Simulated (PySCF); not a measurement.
# C₅H₇F: core binding energies at several levels of theory

How much do the core binding energies of C₅H₇F (`CCC1=C[C@@H]1F`) depend on the level of theory, and what does each level cost?

Computed with PySCF 2.14.0, with density-fitted response routines of our own, on a single molecule in the gas phase. Atoms are numbered from 0 throughout.

**1. The molecule as given**

13 atoms, charge 0, multiplicity 1; geometry from: GFN2-xTB. The atoms were then displaced at random by about 0.01 Å, so the start is not that level's minimum.

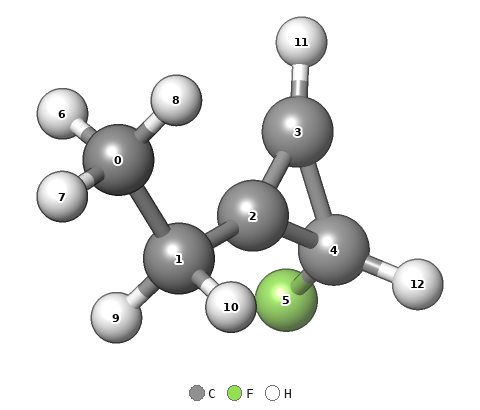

The starting geometry (carbon grey, fluorine green, hydrogen white), atoms numbered; sticks join atoms by distance.

**2. Optimising the geometry at PBE0-D3(BJ)/def2-SVP**

Job settings and geometry (Å):

```
{"job": {"xc": "PBE0", "basis": "def2-SVP", "d3": "d3bj", "grid": 1, "shake": 0.01, "kind": "geom"}, "charge": 0, "multiplicity": 1}
C     -1.804380    -0.120940     0.529650
C     -0.813160     0.266460    -0.553130
C      0.544620    -0.047720    -0.148720
C      1.470880    -0.483270     0.728140
C      1.986490     0.018920    -0.552830
F      2.606990     1.274730    -0.547260
H     -1.611010     0.453820     1.440110
H     -2.815570     0.150800     0.186580
H     -1.778130    -1.153370     0.766200
H     -0.863110     1.339010    -0.763080
H     -1.035910    -0.265220    -1.472840
H      1.688510    -0.877280     1.693600
H      2.429600    -0.572840    -1.316740
```

Launch:

```bash
$ OMP_NUM_THREADS=1 python probes_run.py task.json out
```

This one command runs all jobs of the session in turn.

What it wrote:

```text
step   0  E = -293.95835096  max force = 0.064622
step   1  E = -293.96324434  max force = 0.011938
step   2  E = -293.96420182  max force = 0.007914
step   3  E = -293.96464563  max force = 0.003563
step   4  E = -293.96486082  max force = 0.001657
step   5  E = -293.96487892  max force = 0.000489
step   6  E = -293.96488057  max force = 0.000237
optimisation converged
```

It took 30 s on 1 thread of Arm Neoverse V2, shared host; peak memory 0.5 GiB.

Along the way:

| step | energy from step 0 (eV) | largest force component (eV/Å) |
| --- | --- | --- |
| 0 | 0.0000 | 3.3230 |
| 1 | -0.1332 | 0.6139 |
| 2 | -0.1592 | 0.4070 |
| 3 | -0.1713 | 0.1832 |
| 4 | -0.1771 | 0.0852 |
| 5 | -0.1776 | 0.0251 |
| 6 | -0.1777 | 0.0122 |

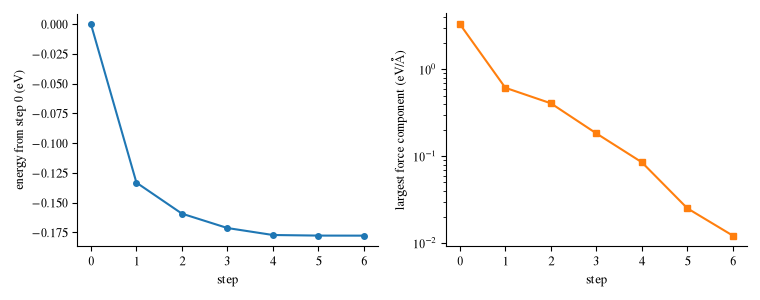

Energy and force, step by step.

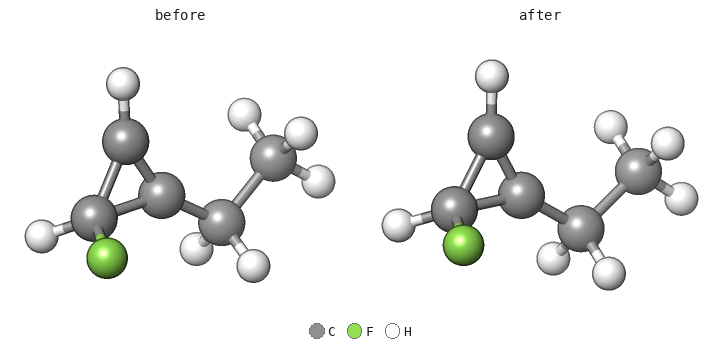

Before and after, at one scale.

Distances of close pairs at the start and the end, largest changes first:

| bond | before (Å) | after (Å) | change (Å) |
| --- | --- | --- | --- |
| C0–H8 | 1.060 | 1.101 | +0.041 |
| C4–H12 | 1.063 | 1.101 | +0.037 |
| C2–C3 | 1.348 | 1.312 | -0.036 |
| C2–C4 | 1.499 | 1.467 | -0.032 |
| C1–C2 | 1.451 | 1.475 | +0.024 |
| C3–H11 | 1.065 | 1.088 | +0.023 |
| C4–F5 | 1.401 | 1.380 | -0.021 |
| C1–H10 | 1.085 | 1.105 | +0.019 |

The final coordinates are the input of the step that follows.

| at the end point | value |
| --- | --- |
| point group (found at 0.08 Å tolerance) | C1 |
| rotational constants (GHz, main isotopes) | 9.341, 1.933, 1.754 |
| dipole moment (D) | 2.45 |

**3. Core-electron binding energies: SCAN, X2C**

Job settings and geometry (Å):

```
{"job": {"kind": "xps"}, "charge": 0, "multiplicity": 1}
C     -1.867649     0.000416     0.377116
C     -0.744477     0.313905    -0.598677
C      0.593377    -0.067221    -0.108453
C      1.365817    -0.566127     0.827097
C      2.036124    -0.066880    -0.375702
F      2.725540     1.126821    -0.316625
H     -1.723460     0.535090     1.328018
H     -2.844187     0.295769    -0.033565
H     -1.906805    -1.076335     0.602573
H     -0.716888     1.391763    -0.836242
H     -0.911334    -0.185748    -1.569761
H      1.479211    -1.006824     1.815313
H      2.524396    -0.710772    -1.122787
```

Level: delta-SCF UKS SCAN, pcX-2 on the ionised atom, pcseg-1 elsewhere, spin-free X2C.

What it wrote:

```text
ground state, core basis on atom 0 (C), 150 functions
  cycle   1  E = -294.42257172  |g| = 5.65e-01
  cycle   2  E = -294.36400702  |g| = 8.13e-01
  cycle   3  E = -294.48915065  |g| = 1.14e-01
  cycle   4  E = -294.49147865  |g| = 4.00e-02
  cycle   5  E = -294.49180095  |g| = 1.38e-02
  cycle   6  E = -294.49184016  |g| = 6.66e-03
  cycle   7  E = -294.49185203  |g| = 1.96e-03
  cycle   8  E = -294.49185113  |g| = 5.62e-04
  cycle   9  E = -294.49185144  |g| = 1.14e-04
  E(ground) = -294.49816480 Eh
hole in C 1s of atom 0
  cycle   1  E = -283.24381840  |g| = 1.50e+00
  cycle   2  E = -282.51806467  |g| = 1.83e+00
  cycle   3  E = -283.73821572  |g| = 3.73e-01
  cycle   4  E = -283.76594982  |g| = 2.65e-01
  cycle   5  E = -283.79673290  |g| = 9.04e-02
  cycle   6  E = -283.80021899  |g| = 3.54e-02
  cycle   7  E = -283.80081157  |g| = 7.56e-03
  cycle   8  E = -283.80083252  |g| = 5.05e-03
  cycle   9  E = -283.80084481  |g| = 1.65e-03
  cycle  10  E = -283.80084723  |g| = 9.97e-04
  cycle  11  E = -283.80084813  |g| = 3.16e-04
  E(ion) = -283.80652074 Eh   <S^2> = 0.7679   hole on atom = 1.000   binding energy = 290.934 eV
ground state, core basis on atom 1 (C), 150 functions
  cycle   1  E = -294.49263384  |g| = 5.84e-02
  cycle   2  E = -294.49258720  |g| = 2.38e-02
  cycle   3  E = -294.49261629  |g| = 2.10e-02
  cycle   4  E = -294.49272068  |g| = 5.29e-03
  cycle   5  E = -294.49272538  |g| = 4.14e-04
  E(ground) = -294.49917803 Eh
hole in C 1s of atom 1
  cycle   1  E = -283.22141481  |g| = 1.51e+00
  cycle   2  E = -282.08944121  |g| = 2.10e+00
  cycle   3  E = -283.60141236  |g| = 6.00e-01
  cycle   4  E = -283.68188193  |g| = 4.50e-01
  cycle   5  E = -283.78365292  |g| = 7.62e-02
  cycle   6  E = -283.78572277  |g| = 2.99e-02
  cycle   7  E = -283.78613046  |g| = 8.32e-03
  cycle   8  E = -283.78616286  |g| = 5.35e-03
  cycle   9  E = -283.78618013  |g| = 2.23e-03
  cycle  10  E = -283.78618717  |g| = 1.69e-03
  cycle  11  E = -283.78619333  |g| = 1.06e-03
  cycle  12  E = -283.78619700  |g| = 8.89e-04
  cycle  13  E = -283.78620225  |g| = 7.43e-04
  cycle  14  E = -283.78621349  |g| = 4.01e-04
  E(ion) = -283.79204304 Eh   <S^2> = 0.7726   hole on atom = 1.000   binding energy = 291.356 eV
ground state, core basis on atom 2 (C), 150 functions
  cycle   1  E = -294.49648846  |g| = 5.97e-02
  cycle   2  E = -294.49635654  |g| = 3.21e-02
  cycle   3  E = -294.49628960  |g| = 3.57e-02
  cycle   4  E = -294.49658032  |g| = 8.48e-03
  cycle   5  E = -294.49659950  |g| = 9.12e-04
  cycle   6  E = -294.49660054  |g| = 3.52e-04
  E(ground) = -294.50357205 Eh
hole in C 1s of atom 2
  cycle   1  E = -283.22268021  |g| = 1.52e+00
  cycle   2  E = -282.02689972  |g| = 2.16e+00
  cycle   3  E = -283.64372079  |g| = 6.03e-01
  cycle   4  E = -283.75178601  |g| = 3.29e-01
  cycle   5  E = -283.79595213  |g| = 8.00e-02
  cycle   6  E = -283.79873372  |g| = 2.16e-02
  cycle   7  E = -283.79904359  |g| = 1.04e-02
  cycle   8  E = -283.79917176  |g| = 6.49e-03
  cycle   9  E = -283.79923810  |g| = 6.02e-03
  cycle  10  E = -283.79930459  |g| = 3.14e-03
  cycle  11  E = -283.79932775  |g| = 2.18e-03
  cycle  12  E = -283.79933611  |g| = 8.72e-04
  cycle  13  E = -283.79933690  |g| = 3.10e-04
  E(ion) = -283.80567284 Eh   <S^2> = 0.8237   hole on atom = 1.000   binding energy = 291.105 eV
ground state, core basis on atom 3 (C), 150 functions
  cycle   1  E = -294.49550199  |g| = 6.11e-02
  cycle   2  E = -294.49493054  |g| = 5.42e-02
  cycle   3  E = -294.49520364  |g| = 4.24e-02
  cycle   4  E = -294.49566093  |g| = 4.66e-03
  cycle   5  E = -294.49566691  |g| = 6.71e-04
  cycle   6  E = -294.49566705  |g| = 2.79e-04
  E(ground) = -294.50274453 Eh
hole in C 1s of atom 3
  cycle   1  E = -283.23331302  |g| = 1.51e+00
  cycle   2  E = -282.05727099  |g| = 2.09e+00
  cycle   3  E = -283.68590463  |g| = 5.32e-01
  cycle   4  E = -283.77342081  |g| = 3.28e-01
  cycle   5  E = -283.80724174  |g| = 1.09e-01
  cycle   6  E = -283.81161871  |g| = 2.92e-02
  cycle   7  E = -283.81201630  |g| = 9.66e-03
  cycle   8  E = -283.81206875  |g| = 6.28e-03
  cycle   9  E = -283.81209405  |g| = 2.07e-03
  cycle  10  E = -283.81210408  |g| = 1.17e-03
  cycle  11  E = -283.81210499  |g| = 4.88e-04
  E(ion) = -283.81835511 Eh   <S^2> = 0.7867   hole on atom = 1.000   binding energy = 290.737 eV
ground state, core basis on atom 4 (C), 150 functions
  cycle   1  E = -294.49926390  |g| = 6.00e-02
  cycle   2  E = -294.49901807  |g| = 4.02e-02
  cycle   3  E = -294.49901669  |g| = 3.97e-02
  cycle   4  E = -294.49936920  |g| = 6.32e-03
  cycle   5  E = -294.49937926  |g| = 1.09e-03
  cycle   6  E = -294.49937964  |g| = 2.87e-04
  E(ground) = -294.50467828 Eh
hole in C 1s of atom 4
  cycle   1  E = -283.17423418  |g| = 1.51e+00
  cycle   2  E = -280.85564296  |g| = 2.56e+00
  cycle   3  E = -283.54846350  |g| = 6.34e-01
  cycle   4  E = -283.64811038  |g| = 4.84e-01
  cycle   5  E = -283.72843416  |g| = 1.19e-01
  cycle   6  E = -283.73293892  |g| = 4.40e-02
  cycle   7  E = -283.73387342  |g| = 8.17e-03
  cycle   8  E = -283.73391472  |g| = 3.72e-03
  cycle   9  E = -283.73392330  |g| = 2.61e-03
  cycle  10  E = -283.73392727  |g| = 1.75e-03
  cycle  11  E = -283.73392982  |g| = 7.90e-04
  cycle  12  E = -283.73392986  |g| = 2.58e-04
  E(ion) = -283.73959343 Eh   <S^2> = 0.7734   hole on atom = 1.000   binding energy = 292.933 eV
ground state, core basis on atom 5 (F), 150 functions
  cycle   1  E = -294.53869962  |g| = 1.18e-01
  cycle   2  E = -294.53817556  |g| = 7.05e-02
  cycle   3  E = -294.53823201  |g| = 6.89e-02
  cycle   4  E = -294.53893264  |g| = 3.29e-03
  cycle   5  E = -294.53893311  |g| = 6.31e-04
  cycle   6  E = -294.53893385  |g| = 2.77e-04
  E(ground) = -294.54699398 Eh
hole in F 1s of atom 5
  cycle   1  E = -268.21879860  |g| = 2.58e+00
  cycle   2  E = -267.85996090  |g| = 2.30e+00
  cycle   3  E = -268.94321940  |g| = 6.04e-01
  cycle   4  E = -269.02920479  |g| = 4.14e-01
  cycle   5  E = -269.11517712  |g| = 3.89e-02
  cycle   6  E = -269.11568092  |g| = 2.02e-02
  cycle   7  E = -269.11585044  |g| = 9.09e-03
  cycle   8  E = -269.11588658  |g| = 3.52e-03
  cycle   9  E = -269.11589352  |g| = 9.49e-04
  cycle  10  E = -269.11589400  |g| = 2.94e-04
  E(ion) = -269.13019669 Eh   <S^2> = 0.7576   hole on atom = 1.000   binding energy = 691.626 eV
```

Run time: 36 s. Hardware: 1 thread of Arm Neoverse V2, shared host; peak memory 0.53 GiB.

Binding energies by hole, beside the orbital energy of the ground state; the difference holds orbital relaxation and, for a density functional, its self-interaction error:

| hole | stands for | environment | ΔSCF (eV) | −ε (eV) | ⟨S²⟩ |
| --- | --- | --- | --- | --- | --- |
| C1s on C0 | C0 | methyl carbon | 290.93 | 273.7 | 0.768 |
| C1s on C1 | C1 | allylic sp3 CH2 | 291.36 | 274.4 | 0.773 |
| C1s on C2 | C2 | fully substituted alkene carbon | 291.10 | 274.4 | 0.824 |
| C1s on C3 | C3 | alkene CH | 290.74 | 274.1 | 0.787 |
| C1s on C4 | C4 | three-membered-ring carbon bearing a halogen | 292.93 | 275.8 | 0.773 |
| F1s on F5 | F5 | fluorine on an sp3 carbon | 691.63 | 665.8 | 0.758 |

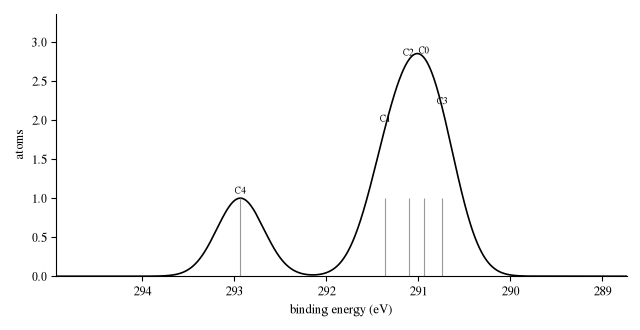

The C1s photoelectron lines, weighted by the number of atoms. Lines are broadened to a width of 0.60 eV (Gaussian).

**4. X-ray photoelectron lines: B3LYP, X2C**

Settings changed since step 3:

```diff
@@ -1,2 +1,2 @@
-{"job": {"kind": "xps"}, "charge": 0, "multiplicity": 1}
+{"job": {"kind": "xps", "xc": "B3LYP"}, "charge": 0, "multiplicity": 1}
 C     -1.867649     0.000416     0.377116
```

Level: delta-SCF UKS B3LYP, pcX-2 on the ionised atom, pcseg-1 elsewhere, spin-free X2C.

What it wrote:

```text
ground state, core basis on atom 0 (C), 150 functions
  cycle   1  E = -294.57107628  |g| = 5.19e-01
  cycle   2  E = -294.53431450  |g| = 7.19e-01
  cycle   3  E = -294.62575220  |g| = 7.59e-02
  cycle   4  E = -294.62677805  |g| = 3.04e-02
  cycle   5  E = -294.62698271  |g| = 6.33e-03
  cycle   6  E = -294.62699076  |g| = 2.88e-03
  cycle   7  E = -294.62699337  |g| = 7.95e-04
  cycle   8  E = -294.62699298  |g| = 2.00e-04
  E(ground) = -294.62686864 Eh
hole in C 1s of atom 0
  cycle   1  E = -283.38210241  |g| = 1.51e+00
  cycle   2  E = -282.90120871  |g| = 1.70e+00
  cycle   3  E = -283.89954847  |g| = 2.72e-01
  cycle   4  E = -283.92360550  |g| = 1.23e-01
  cycle   5  E = -283.93019031  |g| = 4.43e-02
  cycle   6  E = -283.93106124  |g| = 1.48e-02
  cycle   7  E = -283.93116944  |g| = 2.46e-03
  cycle   8  E = -283.93117332  |g| = 1.37e-03
  cycle   9  E = -283.93117503  |g| = 4.87e-04
  E(ion) = -283.93112118 Eh   <S^2> = 0.7597   hole on atom = 1.000   binding energy = 291.046 eV
ground state, core basis on atom 1 (C), 150 functions
  cycle   1  E = -294.62716931  |g| = 4.22e-02
  cycle   2  E = -294.62712950  |g| = 1.88e-02
  cycle   3  E = -294.62711163  |g| = 2.03e-02
  cycle   4  E = -294.62721057  |g| = 4.09e-03
  cycle   5  E = -294.62721415  |g| = 3.16e-04
  E(ground) = -294.62717309 Eh
hole in C 1s of atom 1
  cycle   1  E = -283.36060094  |g| = 1.52e+00
  cycle   2  E = -282.56485837  |g| = 1.92e+00
  cycle   3  E = -283.81344967  |g| = 4.62e-01
  cycle   4  E = -283.85686764  |g| = 3.50e-01
  cycle   5  E = -283.91602281  |g| = 4.42e-02
  cycle   6  E = -283.91679985  |g| = 1.57e-02
  cycle   7  E = -283.91692003  |g| = 2.81e-03
  cycle   8  E = -283.91692463  |g| = 1.49e-03
  cycle   9  E = -283.91692656  |g| = 4.81e-04
  E(ion) = -283.91693819 Eh   <S^2> = 0.7597   hole on atom = 1.000   binding energy = 291.440 eV
ground state, core basis on atom 2 (C), 150 functions
  cycle   1  E = -294.63093445  |g| = 4.52e-02
  cycle   2  E = -294.63081308  |g| = 3.08e-02
  cycle   3  E = -294.63090695  |g| = 2.31e-02
  cycle   4  E = -294.63102460  |g| = 5.13e-03
  cycle   5  E = -294.63102929  |g| = 6.18e-04
  cycle   6  E = -294.63102992  |g| = 1.32e-04
  E(ground) = -294.63085327 Eh
hole in C 1s of atom 2
  cycle   1  E = -283.36154648  |g| = 1.53e+00
  cycle   2  E = -282.40012601  |g| = 2.05e+00
  cycle   3  E = -283.82693249  |g| = 4.87e-01
  cycle   4  E = -283.89931232  |g| = 2.50e-01
  cycle   5  E = -283.92635154  |g| = 4.78e-02
  cycle   6  E = -283.92740183  |g| = 1.26e-02
  cycle   7  E = -283.92750205  |g| = 4.30e-03
  cycle   8  E = -283.92753305  |g| = 3.07e-03
  cycle   9  E = -283.92754909  |g| = 1.74e-03
  cycle  10  E = -283.92755564  |g| = 7.03e-04
  cycle  11  E = -283.92755638  |g| = 3.36e-04
  E(ion) = -283.92739405 Eh   <S^2> = 0.7763   hole on atom = 1.000   binding energy = 291.256 eV
ground state, core basis on atom 3 (C), 150 functions
  cycle   1  E = -294.63024613  |g| = 4.62e-02
  cycle   2  E = -294.62994589  |g| = 4.13e-02
  cycle   3  E = -294.63020302  |g| = 2.52e-02
  cycle   4  E = -294.63035894  |g| = 1.75e-03
  cycle   5  E = -294.63036060  |g| = 2.52e-04
  E(ground) = -294.63023970 Eh
hole in C 1s of atom 3
  cycle   1  E = -283.37033002  |g| = 1.52e+00
  cycle   2  E = -282.49753268  |g| = 1.97e+00
  cycle   3  E = -283.86344000  |g| = 4.21e-01
  cycle   4  E = -283.91974981  |g| = 2.30e-01
  cycle   5  E = -283.93876924  |g| = 5.49e-02
  cycle   6  E = -283.93988285  |g| = 1.56e-02
  cycle   7  E = -283.94000099  |g| = 4.13e-03
  cycle   8  E = -283.94001698  |g| = 2.82e-03
  cycle   9  E = -283.94002514  |g| = 9.71e-04
  cycle  10  E = -283.94002810  |g| = 4.63e-04
  E(ion) = -283.93988547 Eh   <S^2> = 0.7691   hole on atom = 1.000   binding energy = 290.899 eV
ground state, core basis on atom 4 (C), 150 functions
  cycle   1  E = -294.63287597  |g| = 4.71e-02
  cycle   2  E = -294.63275835  |g| = 3.52e-02
  cycle   3  E = -294.63293022  |g| = 1.87e-02
  cycle   4  E = -294.63299127  |g| = 4.10e-03
  cycle   5  E = -294.63299559  |g| = 5.78e-04
  cycle   6  E = -294.63299574  |g| = 1.84e-04
  E(ground) = -294.63268717 Eh
hole in C 1s of atom 4
  cycle   1  E = -283.31056625  |g| = 1.51e+00
  cycle   2  E = -282.31860406  |g| = 2.09e+00
  cycle   3  E = -283.80962191  |g| = 3.54e-01
  cycle   4  E = -283.85241283  |g| = 1.48e-01
  cycle   5  E = -283.86266888  |g| = 5.40e-02
  cycle   6  E = -283.86371954  |g| = 1.98e-02
  cycle   7  E = -283.86387648  |g| = 2.85e-03
  cycle   8  E = -283.86388032  |g| = 2.52e-03
  cycle   9  E = -283.86388423  |g| = 7.79e-04
  cycle  10  E = -283.86388467  |g| = 3.87e-04
  E(ion) = -283.86357518 Eh   <S^2> = 0.7616   hole on atom = 1.000   binding energy = 293.042 eV
ground state, core basis on atom 5 (F), 150 functions
  cycle   1  E = -294.67941991  |g| = 8.36e-02
  cycle   2  E = -294.67915343  |g| = 5.52e-02
  cycle   3  E = -294.67937390  |g| = 3.99e-02
  cycle   4  E = -294.67959942  |g| = 1.44e-03
  cycle   5  E = -294.67959950  |g| = 5.39e-04
  cycle   6  E = -294.67959978  |g| = 1.81e-04
  E(ground) = -294.67918057 Eh
hole in F 1s of atom 5
  cycle   1  E = -268.36877398  |g| = 2.60e+00
  cycle   2  E = -268.17699766  |g| = 2.24e+00
  cycle   3  E = -269.17402117  |g| = 4.85e-01
  cycle   4  E = -269.21830168  |g| = 3.39e-01
  cycle   5  E = -269.27377134  |g| = 2.42e-02
  cycle   6  E = -269.27397819  |g| = 1.06e-02
  cycle   7  E = -269.27403361  |g| = 2.81e-03
  cycle   8  E = -269.27403629  |g| = 1.29e-03
  cycle   9  E = -269.27403758  |g| = 3.46e-04
  E(ion) = -269.27351900 Eh   <S^2> = 0.7552   hole on atom = 1.000   binding energy = 691.323 eV
```

Run time: 39 s. Hardware: 1 thread of Arm Neoverse V2, shared host; peak memory 0.59 GiB.

Binding energies by hole, beside the orbital energy of the ground state; the difference holds orbital relaxation and, for a density functional, its self-interaction error:

| hole | stands for | environment | ΔSCF (eV) | −ε (eV) | ⟨S²⟩ |
| --- | --- | --- | --- | --- | --- |
| C1s on C0 | C0 | methyl carbon | 291.05 | 277.1 | 0.760 |
| C1s on C1 | C1 | allylic sp3 CH2 | 291.44 | 277.7 | 0.760 |
| C1s on C2 | C2 | fully substituted alkene carbon | 291.26 | 277.7 | 0.776 |
| C1s on C3 | C3 | alkene CH | 290.90 | 277.5 | 0.769 |
| C1s on C4 | C4 | three-membered-ring carbon bearing a halogen | 293.04 | 279.2 | 0.762 |
| F1s on F5 | F5 | fluorine on an sp3 carbon | 691.32 | 671.3 | 0.755 |

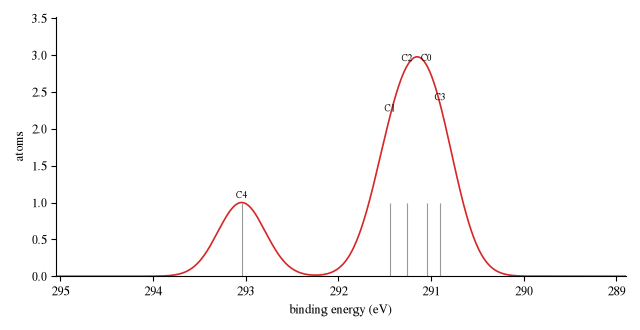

The C1s photoelectron lines, weighted by the number of atoms. Lines are broadened to a width of 0.60 eV (Gaussian).

(Continued in part 2 of 4.)
